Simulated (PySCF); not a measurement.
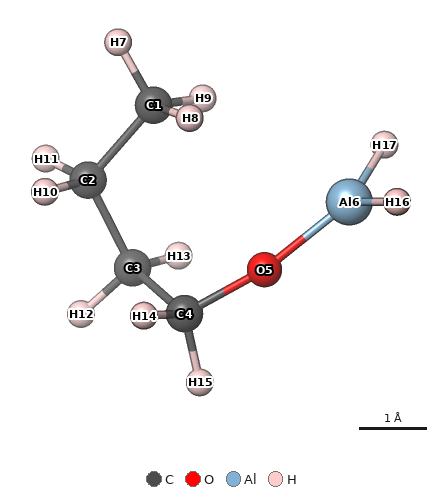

Fig. 1: The structure as given in the input (ball-and-stick view, seen at a tilt; atoms are numbered from 1 in the order of the input). Sticks mark near contacts.

**NMR shielding calculation of C4H11AlO**

System: C4H11AlO.
Method: GIAO PBE0/pcSseg-1 NMR shielding, non-relativistic, gas phase (PySCF 2.14.0).

The geometry comes from this level: GFN2-xTB. It belongs to a series of runs on one base structure; here: PBE0/pcSseg-1; conv 1e-11. Figures and captions count atoms from 1; the log counts them from 0 in places.

**Input file**
```
{"job": {"kind": "nmr", "xc": "PBE0", "basis": "pcSseg-1", "pop": false, "scf": {"conv": 1e-11}}, "charge": 0, "multiplicity": 1}
C     -1.144985     0.581147     1.036530
C     -1.544227    -0.290116    -0.149716
C     -0.512281    -0.320216    -1.278899
C      0.801734    -1.014178    -0.915034
O      1.583913    -0.232902    -0.060722
Al     2.236421     0.820998     1.012814
H     -1.985978     0.698676     1.717382
H     -0.315837     0.141356     1.596349
H     -0.829124     1.567617     0.697376
H     -1.732987    -1.310169     0.193182
H     -2.480544     0.096139    -0.561175
H     -0.943685    -0.847882    -2.132515
H     -0.280169     0.701368    -1.586826
H      0.592910    -1.974121    -0.427911
H      1.373466    -1.208950    -1.831793
H      3.254963     0.281979     2.024444
H      1.919411     2.321285     0.955528
```

The first line tells a small driver script what to run in PySCF; the rest is the geometry in Å.

Run as:
```bash
OMP_NUM_THREADS=1 python <driver script> task.json out
```

**Output**
```
final grid: 127024 points
cycle   1  E = -476.1694945374  dE =  4.195e-01  |g| = 7.878e-01  |ddm| = 3.446e+00
cycle   2  E = -475.8947880485  dE =  2.747e-01  |g| = 1.408e+00  |ddm| = 1.729e+00
cycle   3  E = -476.2858107236  dE = -3.910e-01  |g| = 1.398e-01  |ddm| = 1.307e+00
cycle   4  E = -476.2894228167  dE = -3.612e-03  |g| = 5.844e-02  |ddm| = 1.524e-01
cycle   5  E = -476.2902578580  dE = -8.350e-04  |g| = 8.549e-03  |ddm| = 5.090e-02
cycle   6  E = -476.2902735023  dE = -1.564e-05  |g| = 2.063e-03  |ddm| = 8.343e-03
cycle   7  E = -476.2902744352  dE = -9.329e-07  |g| = 6.081e-04  |ddm| = 1.885e-03
cycle   8  E = -476.2902745240  dE = -8.879e-08  |g| = 1.184e-04  |ddm| = 5.341e-04
cycle   9  E = -476.2902745276  dE = -3.569e-09  |g| = 3.291e-05  |ddm| = 1.588e-04
cycle  10  E = -476.2902745278  dE = -2.219e-10  |g| = 1.174e-05  |ddm| = 3.573e-05
cycle  11  E = -476.2902745278  dE = -2.956e-11  |g| = 2.887e-06  |ddm| = 1.211e-05
cycle  12  E = -476.2902745278  dE = -5.116e-12  |g| = 5.068e-07  |ddm| = 3.178e-06
converged SCF energy = -476.2902745278

GIAO shielding tensors (ppm)
atom      isotropic    diamagn.    paramagn.     s11        s22        s33       span
  0 C      165.005     249.344     -84.339    155.092    161.959    177.966     22.874
  1 C      157.514     246.734     -89.219    150.098    153.174    169.270     19.172
  2 C      148.008     248.525    -100.516    138.575    151.618    153.831     15.256
  3 C      113.798     241.042    -127.244     88.475    105.289    147.631     59.155
  4 O      235.422     399.883    -164.461    175.303    211.754    319.209    143.906
  5 Al     398.493     795.695    -397.202    335.630    389.859    469.990    134.360
  6 H       30.278      29.574       0.704     25.641     27.703     37.489     11.848
  7 H       30.318      33.093      -2.775     25.616     30.582     34.757      9.140
  8 H       30.331      31.877      -1.546     27.440     28.762     34.792      7.352
  9 H       30.114      30.796      -0.682     26.365     28.546     35.431      9.065
 10 H       29.867      29.993      -0.126     24.536     28.529     36.535     11.999
 11 H       30.123      30.158      -0.035     25.387     28.699     36.281     10.894
 12 H       30.018      31.498      -1.480     27.356     28.641     34.057      6.700
 13 H       27.275      29.309      -2.033     23.239     27.050     31.537      8.299
 14 H       27.042      27.832      -0.791     21.561     27.237     32.327     10.766
 15 H       27.388      28.997      -1.609     23.794     24.949     33.421      9.626
 16 H       27.219      29.789      -2.570     23.566     25.983     32.108      8.542
```

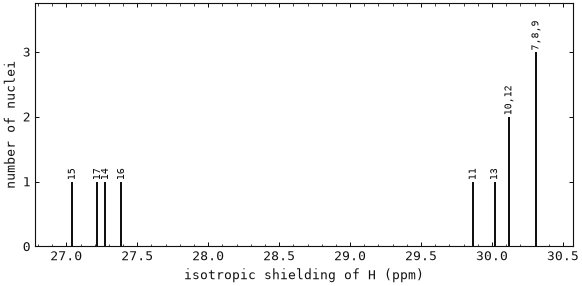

Fig. 2: Isotropic shieldings of the hydrogen nuclei in this fixed geometry, labelled by atom number; shielding grows to the right, so chemical shift grows to the left. The least shielded is H15 (27.0 ppm), the most shielded H9 (30.3 ppm).

**Results in brief**

| quantity | value |
| --- | --- |
| outcome | converged |
| total energy | −476.290275 hartree |
| HOMO | −7.52 eV |
| LUMO | −0.69 eV |
| dipole moment | 1.52 D |
| isotropic shielding, C | 113.8 to 165.0 ppm |
| isotropic shielding, O | 235.4 ppm |
| isotropic shielding, Al | 398.5 ppm |
| isotropic shielding, H | 27.0 to 30.3 ppm |
| hardware | 1 CPU thread, shared host |
| wall time | 21 s |
| peak memory | 0.7 GiB |

**Remarks**

Settings chosen away from the usual ones: PBE0/pcSseg-1; conv 1e-11.

Hardware used: one thread of Arm Neoverse V1. The machine was shared with other jobs.
